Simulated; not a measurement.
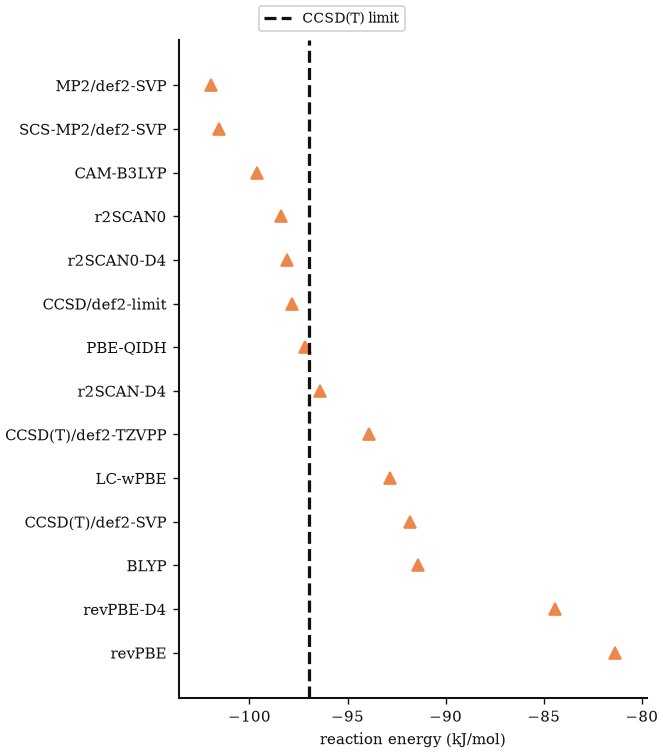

Electronic reaction energy of AlSiH₃ClF ([F][AlH][SiH2]Cl) + HCl (Cl) → SiH₂Cl₂ (Cl[SiH2]Cl) + AlH₂F ([F][AlH2]) (SMILES in brackets) at several levels (functionals in def2-TZVPP unless a basis is named), isolated molecules at PBE0-D4 triple-zeta geometries, minima by their frequencies, no zero-point or thermal terms. The line is frozen-core CCSD(T) at the basis limit (MP2 extrapolated from triple and quadruple zeta, plus CCSD(T) less MP2 in a smaller set). PBE-QIDH holds a correlation term that converges slowly with the basis, so part of the distance to the limit is basis error. No dispersion term is added to CAM-B3LYP, r2SCAN0, PBE-QIDH, LC-wPBE, BLYP and revPBE. The distance of MP2/def2-SVP, SCS-MP2/def2-SVP, CCSD(T)/def2-TZVPP and CCSD(T)/def2-SVP to the limit includes basis error.

> What do zero-point energy and temperature add?

Zero-point change 2.5 kJ/mol; at 298.15 K and 1 bar the CCSD(T) limit plus thermal terms gives an enthalpy of reaction of −98.5 and a free energy of −94.4 kJ/mol (harmonic PBE0-D4 modes, ideal gas).

> What range do the values span, the line included?

From −102.0 kJ/mol (MP2/def2-SVP) to −81.4 kJ/mol (revPBE).

Caveats: one conformer of each flexible molecule.
